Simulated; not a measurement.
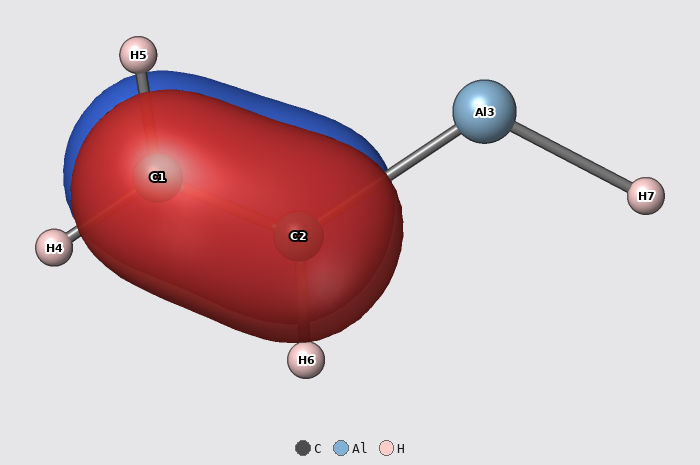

Figure 1: C2H4Al (SMILES C=[CH][AlH]) (doublet). The HOMO−1 (α) at ±0.15 Å⁻³ᐟ² (red and blue are the two phases), seen across its widest extent.

Geometry: B3LYP-D3(BJ)/def2-SVP.

The calculation used isolated molecule in a Gaussian basis; Kohn-Sham density functional theory, functional PBE0.

Input

```
crystal:
  periodic: [false, false, false]
  atoms:
    - {symbol: C, position_ang: [-1.604732, -0.311331, 1.035966]}
    - {symbol: C, position_ang: [-1.809690, -0.869376, -0.171340]}
    - {symbol: Al, position_ang: [-0.392682, -1.754826, -1.204517]}
    - {symbol: H, position_ang: [-2.402753, 0.181950, 1.606860]}
    - {symbol: H, position_ang: [-0.619373, -0.319244, 1.519718]}
    - {symbol: H, position_ang: [-2.833854, -0.810438, -0.573831]}
    - {symbol: H, position_ang: [-0.772207, -2.380332, -2.636369]}
basis:
  gaussian: {orbitals: def2-TZVPD}
magnetization: {spin_polarized: true, initial_magnetization: 1}
hamiltonian: {xc: {name: PBE0}}
output: {forces: true, orbitals: {seedname: orbitals}}
```

Launched as:

```sh
dft run input.yaml --threads 1 --pin off --max-ram 2610MiB --events-out events.jsonl --progress --plain --runs-dir runs
```

### Where does this orbital lie, and at what energy?

It lies mainly on C2 (about 45 %) and C1 (about 40 %); it changes sign across the molecular plane (π type); π-bonding across C1–C2. Its energy is −8.08 eV.

Cost: the run behind this (7 atoms in its input) took 15 s on one thread of Intel Xeon at 2.5 GHz (Skylake/Cascade Lake). The host was shared, and the program was a development build.
